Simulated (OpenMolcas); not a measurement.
## Single-point calculation, with input and output: CrBrCl₅ (charge −4) (part 1 of 2)

System: CrBrCl₅, charge −4, multiplicity 3.
Method: NEVPT2/ANO-RCC-VDZP, DKH2 (OpenMolcas 26.06).

The geometry is that of the parent species in another charge or spin state. The geometry comes from this level: GFN2-xTB.

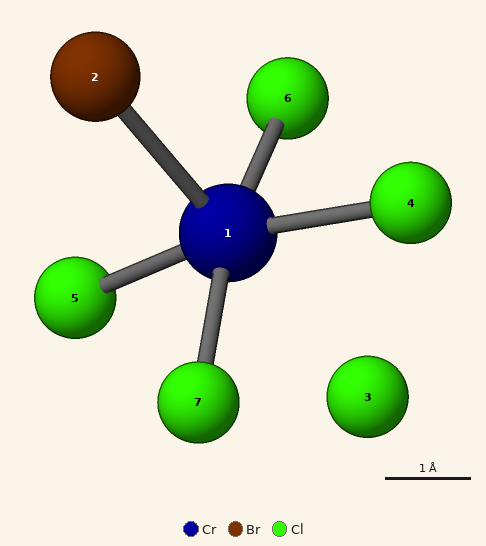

The structure as given in the input (ball-and-stick view, seen at a tilt; atoms are numbered from 1 in the order of the input). Sticks mark near contacts. Bond lengths as drawn: Br–Cr 2.89 Å and Cl–Cr 2.45 Å.

**Input**
```
>>> EXPORT MOLCAS_PRINT=2

&GATEWAY
 BasisSet
 Cr.ANO-RCC-VDZP....
 Cr1 -0.001940 -0.001410 0.204860 angstrom
 End of Basis
 BasisSet
 Br.ANO-RCC-VDZP....
 Br2 -0.025490 -0.020500 3.091210 angstrom
 End of Basis
 BasisSet
 Cl.ANO-RCC-VDZP....
 Cl3 0.023780 0.018880 -2.824320 angstrom
 Cl4 2.433390 0.006480 -0.096750 angstrom
 Cl5 -2.431690 -0.004870 -0.138270 angstrom
 Cl6 -0.005230 2.434060 -0.102430 angstrom
 Cl7 0.007170 -2.432640 -0.134290 angstrom
 End of Basis
 RICD

&SEWARD
 Relativistic=R02E00

&RASSCF
 FileOrb=$CurrDir/step2.RasOrb
 Spin=3
 Nactel=10 0 0
 Inactive=69
 Ras2=8
 OrbListing=Nothing

&CASPT2
 SC-NEVPT2
```

Hardware: 1 thread of Arm Neoverse N1, 24 GiB of memory available, shared host.

Launch command:
```bash
export MOLCAS_MEM=1860
pymolcas step8.input > step8.log
```

**Output**
```
--- Start Module: gateway ---

                                              &GATEWAY

                       available to each process: 1.9 GB of memory, 1 thread

++    Symmetry information:
      ---------------------

                    Character Table for C1

                             E
                    a        1  x, y, xy, Rz, z, xz, Ry, yz, Rx, I
--

++    Basis set information:
      ----------------------

      Basis set label: CR.ANO-RCC...5S4P2D1F.

      Electronic valence basis set:
      ------------------
      Associated Effective Charge  24.000000 au
      Associated Actual Charge     24.000000 au
      Nuclear Model: Point charge

      Shell  nPrim  nBasis  Cartesian Spherical Contaminant
         s      21       5        X
         p      15       4        X
         d      10       2                 X
         f       6       1                 X

      Basis set label: BR.ANO-RCC...5S4P2D.

      Electronic valence basis set:
      ------------------
      Associated Effective Charge  35.000000 au
      Associated Actual Charge     35.000000 au
      Nuclear Model: Point charge

      Shell  nPrim  nBasis  Cartesian Spherical Contaminant
         s      20       5        X
         p      17       4        X
         d      11       2                 X

      Basis set label: CL.ANO-RCC...4S3P1D.

      Electronic valence basis set:
      ------------------
      Associated Effective Charge  17.000000 au
      Associated Actual Charge     17.000000 au
      Nuclear Model: Point charge

      Shell  nPrim  nBasis  Cartesian Spherical Contaminant
         s      17       4        X
         p      12       3        X
         d       5       1                 X
--

++    Molecular structure info:
      -------------------------

                    ************************************************
                    **** Cartesian Coordinates / bohr, angstrom ****
                    ************************************************

     Center  Label                x              y              z                     x              y              z
        1      CR1             -0.003666      -0.002665       0.387129             -0.001940      -0.001410       0.204860
        2      BR2             -0.048169      -0.038739       5.841540             -0.025490      -0.020500       3.091210
        3      CL3              0.044938       0.035678      -5.337191              0.023780       0.018880      -2.824320
        4      CL4              4.598441       0.012245      -0.182831              2.433390       0.006480      -0.096750
        5      CL5             -4.595228      -0.009203      -0.261292             -2.431690      -0.004870      -0.138270
        6      CL6             -0.009883       4.599707      -0.193565             -0.005230       2.434060      -0.102430
        7      CL7              0.013549      -4.597023      -0.253771              0.007170      -2.432640      -0.134290

                    ***************************************
                    *    InterNuclear Distances / bohr    *
                    ***************************************

               1 CR1           2 BR2           3 CL3           4 CL4           5 CL5           6 CL6
    1 CR1      0.000000
    2 BR2      5.454712        0.000000
    3 CL3      5.724655       11.179367        0.000000
    4 CL4      4.637291        7.608326        6.877672        0.000000
    5 CL5      4.637126        7.610597        6.877347        9.194029        0.000000
    6 CL6      4.638865        7.611776        6.876791        6.502428        6.501694        0.000000
    7 CL7      4.638877        7.611477        6.877795        6.501663        6.502998        9.196957

               7 CL7
    7 CL7      0.000000

                    *******************************************
                    *    InterNuclear Distances / angstrom    *
                    *******************************************

               1 CR1           2 BR2           3 CL3           4 CL4           5 CL5           6 CL6
    1 CR1      0.000000
    2 BR2      2.886509        0.000000
    3 CL3      3.029357        5.915866        0.000000
    4 CL4      2.453948        4.026153        3.639507        0.000000
    5 CL5      2.453861        4.027354        3.639335        4.865270        0.000000
    6 CL6      2.454781        4.027979        3.639041        3.440937        3.440548        0.000000
    7 CL7      2.454788        4.027820        3.639572        3.440532        3.441238        4.866820

               7 CL7
    7 CL7      0.000000
--

            Nuclear Potential Energy           1351.81559501 au

--- Stop Module: gateway /rc=_RC_ALL_IS_WELL_ ---
--- Module gateway spent 8 seconds ---

--- Start Module: seward ---

                                              &SEWARD

                       available to each process: 1.9 GB of memory, 1 thread

               SEWARD will generate:
                  Multipole Moment integrals up to order  2
                  Kinetic Energy integrals
                  Nuclear Attraction integrals (point charge)
                  One-Electron Hamiltonian integrals
                  Velocity integrals
                  Relativistic Douglas-Kroll-Hess integrals:
                    - Parametrization         : EXP
                    - DKH order of Hamiltonian: 2
                    - DKH order of Properties : 0
                         - multipole moment operators
                         - electric potential operators
                         - contact operators
                  Orbital angular momentum around ( -0.0071  -0.0057   0.8613 )
                  Velocity quadrupole around ( -0.0071  -0.0057   0.8613 )
                  Atomic mean-field integrals
                  RI decomposed two-electron repulsion integrals stored Cholesky style
                   - acCD auxiliary basis
                   - CD Threshold:   1.00E-04

                   Integrals are discarded if absolute value <: 1.00E-14
                   Integral cutoff threshold is set to       <: 1.00E-16

            Nuclear Potential Energy           1351.81559501 au

      Basis set specifications :
      Symmetry species         a
      Basis functions          151

--- Stop Module: seward /rc=_RC_ALL_IS_WELL_ ---
--- Module seward spent 19 seconds ---

--- Start Module: rasscf ---

                                              &RASSCF

                       available to each process: 1.9 GB of memory, 1 thread

      Header of the ONEINT file:
      --------------------------

      OrdInt status: non-squared

      Cartesian coordinates in angstrom:
      -----------------------------------------------------
      No.  Label        X            Y            Z
      -----------------------------------------------------
       1   CR1       -0.00194000  -0.00141000   0.20486000
       2   BR2       -0.02549000  -0.02050000   3.09121000
       3   CL3        0.02378000   0.01888000  -2.82432000
       4   CL4        2.43339000   0.00648000  -0.09675000
       5   CL5       -2.43169000  -0.00487000  -0.13827000
       6   CL6       -0.00523000   2.43406000  -0.10243000
       7   CL7        0.00717000  -2.43264000  -0.13429000
      -----------------------------------------------------
      Nuclear repulsion energy = 1351.81559501

++    Wave function specifications:
      -----------------------------

      Number of closed shell electrons         138
      Number of electrons in active shells      10
      Max number of holes in RAS1 space          0
      Max nr of electrons in RAS3 space          0
      Number of inactive orbitals               69
      Number of active orbitals                  8
      Number of secondary orbitals              74
      Spin quantum number                      1.0
      State symmetry                             1
--

++    Orbital specifications:
      -----------------------

      Symmetry species                           1
                                                 a
      Frozen orbitals                            0
      Inactive orbitals                         69
      Active orbitals                            8
      RAS1 orbitals                              0
      RAS2 orbitals                              8
      RAS3 orbitals                              0
      Secondary orbitals                        74
      Deleted orbitals                           0
      Number of basis functions                151
--

++    CI expansion specifications:
      ----------------------------

      Number of CSFs                          1512
      Number of determinants                  1960
      Number of root(s) required                 1
      Root chosen for geometry opt.              1
      CI root used                               1

      highest root included in the CI            1
      max. size of the explicit Hamiltonian    200
--

++    Optimization specifications:
      ----------------------------

      RASSCF algorithm: LK RI/DF
      Maximum number of macro iterations       200
      Maximum number of SX iterations          100
      Threshold for RASSCF energy            1.000E-08
      Threshold for max MO rotation          1.000E-01
      Threshold for max BLB element          1.000E-04
      Level shift parameter                  5.000E-01
      Make Quasi-Newton update
--

      The MO-coefficients are taken from the file:
      step2.RasOrb
      Title: RASSCF average (pseudo-natural) orbitals

      Total molecular charge   -4.00

      ************************************************************************************************************************
      *                                            Wave function control section                                             *
      ************************************************************************************************************************

                                         RASSCF iterations: Energy and convergence statistics
                                         ----------------------------------------------------
```

Time and hardware: the OpenMolcas run behind this (7 atoms in its input) took 2.2 min on one thread of Arm Neoverse N1. The machine was shared, so the time is rough.
